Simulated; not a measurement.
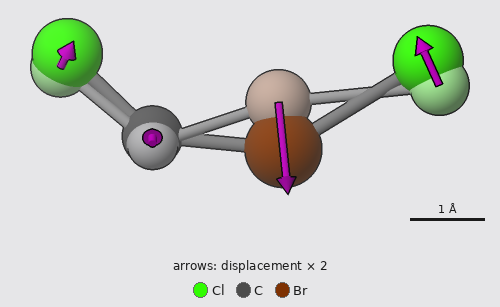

A relaxation of CBrCl₂ (charge +1). The starting structure is drawn faded, the final one solid; purple arrows show the displacements, magnified 2 times. The two geometries are superimposed by the best rigid fit.

A ball-and-stick model, seen face on.



Computed with RKS PBE-D4/def2-SVP. Settings: force threshold 0.03 eV/Å; at most 250 steps.

Atoms of which element are displaced furthest, and by how much?

Bromine: up to 0.64 Å, against 0.37 Å for chlorine.

Describe the change and its energy.

After 8 geometry steps the energy has fallen by 181.4 kJ/mol. Largest force component: 2.8 eV/Å at the start, 0.014 eV/Å at the end. The Br atom moves most after the best rigid fit: 0.64 Å. By element the largest moves are Br 0.64 Å, Cl 0.37 Å, C 0.20 Å. Among the contacts that change: Br–Cl 2.220 → 2.306 Å, C–Cl 1.641 → 1.601 Å, Br–C 1.805 → 1.783 Å. Among the angles between lasting bonds that change: Cl–C–Br 120.2° → 141.4°, Cl–Br–C 160.0° → 143.0°. Among other motions, groups turn about Br–C by about 140°.

Timing: the run behind this (4 atoms in its input) took 12 s of wall time on 2 threads of Arm Neoverse V2. The command was `dft run in.yaml --threads 2 --pin off --events-out ev --progress --plain --max-ram 4352MiB`. The host was shared with other jobs. The program was a development build.
